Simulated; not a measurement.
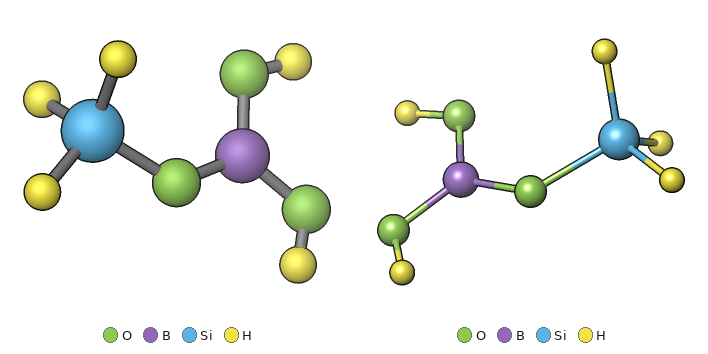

The picture comes from a calculation with the program.

Both panels show the same species.

Describe the molecule.

The molecule is BH5O3Si. SMILES: `OB(O)O[SiH3]`. It has no ring. Among its groups: Si–H bond, Si–O bond. This geometry has Cs symmetry. Coordination: 3 O bent; 1 B trigonal planar; 1 Si tetrahedral.

Timing: the PBE0-D4/def2-TZVP relaxation behind this needed 46 s of wall time on one NVIDIA H100 GPU, with 2 threads of AMD EPYC 7R13. Shared host and GPU; development build.
